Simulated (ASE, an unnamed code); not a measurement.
# Wall time against threads for AlP(110)/C(100) interface (210 atoms)

The cell holds 210 atoms: 24 Al, 24 P and 162 C. Its edges and angles: a = 12.836 Å, b = 13.482 Å, c = 22.293 Å, α = 90.0°, β = 90.0°, γ = 100.3°. It derives from AlP and C. Zinc-blende AlP(110), 3 repeat layers, 8 surface cells, strained +0.19 and +0.75 %; diamond-structure C(100), 3 layers, 27 cells, -0.19 and -0.74 %; outer planes 1.97 Å apart, 12 Å of vacuum above; not relaxed, displaced by a Gaussian of 0.02 Å. Regions: AlP, 48 atoms (24 Al and 24 P); C, 162 atoms (162 C). Vacuum lies along c.

Calculated with the unnamed code: Kohn-Sham DFT, PBE, PAW (set soft_2), localised support functions (medium); Γ point, fermi-dirac smearing of 0.025 eV. The same input ran on Arm Neoverse N1, host not shared.

| threads | wall time (s) |
| --- | --- |
| 2 | 1102 |
| 4 | ? |
| 8 | 287.4 |
| 16 | 151.3 |
| 32 | 85.09 |
| 56 | 59.47 |

**Question.** Fit Amdahl's law to the rows given and interpolate to the withheld row.

**Working.**

Amdahl's form t = a + b/n is a line in u = 1/n, with a the part that threads don't shorten.

```
  u = 1/n  v = t (s)
      0.5    1102.12
    0.125     287.42
   0.0625     151.34
  0.03125      85.09
0.0178571      59.47
```

With n = 5: mean u = 0.147321, mean v = 337.088, Σ(u − ū)² = 0.16231, Σ(u − ū)(v − v̄) = 351.87. Slope b = 351.87 / 0.16231 = 2167.9; intercept a = v̄ − b ū = 17.713.

At n = 4, t = a + b/n.

Prediction at 4: 559.7 s. The run gave 559.9 s, so the fit is low by 0.19 s (0.033 % of the value).

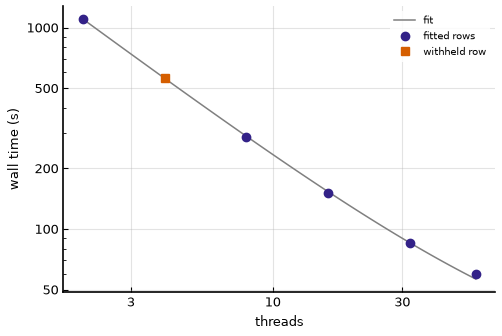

The fit, the rows that it rests on and the withheld row.

The fit puts 0.81 % of a one-thread run in the serial part. Among the rows given, the largest relative miss of the fit is at 56, by 3.0 s (5.1 %).

Limits: One timing a row.

[Logs are printed without paths, hosts, clocks, repeated set-up lines and the standing remarks that a program may print on its own settings, such as how far it seeks lower states.]

[Hosts, paths, dates, database ids (printed as entryN), source tags and the programs' standing remarks are cut or masked in the printed files.]
